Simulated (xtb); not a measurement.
**C3H10OPSi+ (SMILES C=C[Si@@H]([P@@H3+])OC): GFN1-xTB**

What is the energy change on altering one bond length of C3H10OPSi+ at GFN1-xTB? 

The calculation is run with xtb 6.7.1.

## 1. The structure to begin with

The species is C3H10OPSi+ (16 atoms), meant as a singlet with charge +1. As SMILES, `C=C[Si@@H]([P@@H3+])OC`. The coordinates come from a GFN2-xTB relaxation. This is one conformer, not always the lowest.

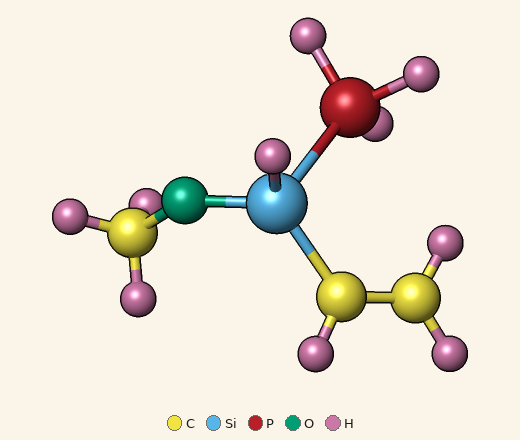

The structure, seen from a chosen angle (carbon yellow, silicon blue, phosphorus red, oxygen teal, hydrogen pink).

## 2. Energy and forces at GFN1-xTB

File mol.coord:

```
$coord
     -2.205650538141     -3.360745631818     -2.432720029276  c
     -0.466441099341     -3.242637749029     -0.629713436509  c
      1.839062567225     -0.581374242241     -0.137817726269  si
     -0.128917116222      2.614266018069     -2.797248198716  p
      2.140606164931      0.705756015764      2.549807459958  o
      0.799202972627      1.233934467597      4.791154924592  c
     -2.459818701903     -1.861758177981     -3.805776134168  h
     -3.455779958626     -4.956562652281     -2.629119265408  h
     -0.299483796231     -4.827059720960      0.660326999728  h
      4.401890240181     -0.513797636025     -1.104922865069  h
     -2.665572082352      3.217296521698     -2.771982560430  h
      0.844235146177      5.006904956241     -2.448896084903  h
      0.233097717473      2.423857213751     -5.368315077576  h
      2.165928495001      1.882790829748      6.187511352601  h
     -0.148645856963     -0.455556276864      5.487613487823  h
     -0.593751948357      2.714704961592      4.450097153620  h
$end
```

Started as:

```console
$ xtb mol.coord --grad -c 1 --gfn1 --parallel 1 > out.txt
```

Log:

```text
* xtb version 6.7.1
[...]
[WARNING] Please study the warnings concerning your input carefully
-1- prog_main_parseArguments: The use of '--gfn1' is discouraged, please use '--gfn 1' next time
########################################################################
[...]
          :  # basis functions                  56          :
[...]
          :  # electrons                        36          :
[...]
          :  Hamiltonian                  GFN1-xTB          :
[...]
          :  net charge                          1          :
          :  unpaired electrons                  0          :
[...]
   *** convergence criteria satisfied after 11 iterations ***
[...]
         ::                     SUMMARY                     ::
         :::::::::::::::::::::::::::::::::::::::::::::::::::::
         :: total energy             -20.547322100016 Eh    ::
         :: gradient norm              0.042717707989 Eh/a0 ::
         :: HOMO-LUMO gap              4.461650941670 eV    ::
         ::.................................................::
         :: SCC energy               -20.778413034008 Eh    ::
         :: -> electrostatic           0.109806575051 Eh    ::
         :: repulsion energy           0.237874220026 Eh    ::
         :: dispersion energy         -0.006783286034 Eh    ::
         :: halogen bond corr.         0.000000000000 Eh    ::
         :: add. restraining           0.000000000000 Eh    ::
         :: total charge               1.000000000000 e     ::
         :::::::::::::::::::::::::::::::::::::::::::::::::::::
[...]
        18        2.0000           -0.5972297             -16.2514 (HOMO)
        19                         -0.4332670             -11.7898 (LUMO)
[...]
     #   Z sym  total        # sym  WBO       # sym  WBO       # sym  WBO
 ---------------------------------------------------------------------------
     1   6 c    3.984 --     2 c    1.892     8 h    0.968     7 h    0.960
                             3 si   0.129
     2   6 c    3.983 --     1 c    1.892     3 si   1.053     9 h    0.931
     3  14 si   4.424 --     5 o    1.512     2 c    1.053    10 h    0.892
                             4 p    0.621     1 c    0.129
     4  15 p    3.495 --    13 h    0.921    12 h    0.918    11 h    0.908
                             3 si   0.621
     5   8 o    2.461 --     3 si   1.512     6 c    0.868
     6   6 c    3.863 --    16 h    0.986    15 h    0.985    14 h    0.982
                             5 o    0.868
     7   1 h    1.004 --     1 c    0.960
     8   1 h    1.000 --     1 c    0.968
     9   1 h    0.997 --     2 c    0.931
[...]
          | TOTAL ENERGY              -20.547322100016 Eh   |
          | GRADIENT NORM               0.042717707989 Eh/α |
          | HOMO-LUMO GAP               4.461650941670 eV   |
           -------------------------------------------------
[...]
```

Standard error:

```text
normal termination of xtb
```

Wall time 0.038 s (1 thread of Intel Xeon 6975P-C (Granite Rapids), shared host).

## 3. The distorted shape at the same level

File .CHRG:

```
1
```

File .UHF:

```
0
```

File geom.xyz:

```xyz
16
C3H10OPSi
C     -1.27320200    -0.77228800    -2.10654400
C     -0.35285200    -0.70978800    -1.15243400
Si     0.86716800     0.69849200    -0.89213400
P     -0.17424200     2.38955200    -2.29944400
O      1.02673800     1.37961200     0.53009600
C      0.31689800     1.65911200     1.71616600
H     -1.40770200     0.02094200    -2.83313400
H     -1.93474200    -1.61675800    -2.21047400
H     -0.15848000    -2.55437000     0.34943000
H      2.22335800     0.73425200    -1.40390400
H     -1.51658200     2.70866200    -2.28607400
H      0.34072800     3.65568200    -2.11510400
H      0.01732800     2.28879200    -3.65999400
H      1.04013800     2.00247200     2.45508600
H     -0.18468200     0.76507200     2.08471600
H     -0.42022200     2.44270200     1.53568600
```

Started as:

```console
$ xtb geom.xyz --grad --json --gfn 1 | tee out.txt
```

Log:

```text
* xtb version 6.7.1
[...]
          :  # basis functions                  56          :
[...]
          :  # electrons                        36          :
[...]
          :  Hamiltonian                  GFN1-xTB          :
[...]
          :  net charge                          1          :
          :  unpaired electrons                  0          :
[...]
   *** convergence criteria satisfied after 14 iterations ***
[...]
         ::                     SUMMARY                     ::
         :::::::::::::::::::::::::::::::::::::::::::::::::::::
         :: total energy             -20.383554974314 Eh    ::
         :: gradient norm              0.062721826037 Eh/a0 ::
         :: HOMO-LUMO gap              1.638584341897 eV    ::
         ::.................................................::
         :: SCC energy               -20.597265283383 Eh    ::
         :: -> electrostatic           0.108436196790 Eh    ::
         :: repulsion energy           0.220618257981 Eh    ::
         :: dispersion energy         -0.006907948912 Eh    ::
         :: halogen bond corr.         0.000000000000 Eh    ::
         :: add. restraining           0.000000000000 Eh    ::
         :: total charge               1.000000000000 e     ::
         :::::::::::::::::::::::::::::::::::::::::::::::::::::
[...]
        18        2.0000           -0.5504766             -14.9792 (HOMO)
        19                         -0.4902598             -13.3406 (LUMO)
[...]
     #   Z sym  total        # sym  WBO       # sym  WBO       # sym  WBO
 ---------------------------------------------------------------------------
     1   6 C    3.989 --     2 C    1.945     8 H    0.951     7 H    0.921
                             3 Si   0.125
     2   6 C    3.914 --     1 C    1.945     3 Si   1.103     9 H    0.757
     3  14 Si   4.507 --     5 O    1.503     2 C    1.103    10 H    0.888
                             4 P    0.610     1 C    0.125     9 H    0.114
     4  15 P    3.476 --    13 H    0.921    12 H    0.918    11 H    0.909
                             3 Si   0.610
     5   8 O    2.456 --     3 Si   1.503     6 C    0.872
     6   6 C    3.866 --    16 H    0.986    15 H    0.985    14 H    0.983
                             5 O    0.872
     7   1 H    1.003 --     1 C    0.921
     8   1 H    1.008 --     1 C    0.951
     9   1 H    0.973 --     2 C    0.757     3 Si   0.114
[...]
          | TOTAL ENERGY              -20.383554974314 Eh   |
          | GRADIENT NORM               0.062721826037 Eh/α |
          | HOMO-LUMO GAP               1.638584341897 eV   |
           -------------------------------------------------
[...]
```

Standard error:

```text
normal termination of xtb
```

Wall time 0.038 s (1 thread of Intel Xeon 6975P-C (Granite Rapids), shared host).

## 4. Outcome

Level: GFN1-xTB.

```
                                                         quantity          value
                                        first shape: total energy   -20.54732 Eh
                                         first shape: HOMO energy      -16.25 eV
                                         first shape: LUMO energy      -11.79 eV
                                       first shape: HOMO–LUMO gap        4.46 eV
                                   first shape: dispersion energy  -17.81 kJ/mol
                            first shape: largest force on an atom     1.061 eV/Å
                                    distorted shape: total energy   -20.38355 Eh
                                     distorted shape: HOMO energy      -14.98 eV
                                     distorted shape: LUMO energy      -13.34 eV
                                   distorted shape: HOMO–LUMO gap        1.64 eV
                               distorted shape: dispersion energy  -18.14 kJ/mol
                        distorted shape: largest force on an atom     2.298 eV/Å
energy change with the C2–H9 bond stretched from 1.085 to 2.387 Å       4.456 eV
```

With the C2–H9 bond stretched from 1.085 to 2.387 Å the energy rises by 4.46 eV (430 kJ/mol). The first shape isn't relaxed at this level, so the change isn't measured from a minimum. The largest force (first shape) is 1.06 eV/Å: the shape isn't a stationary point for this species at this level. Mulliken charges (first shape) run from -0.36 on O5 to +0.51 on Si3.
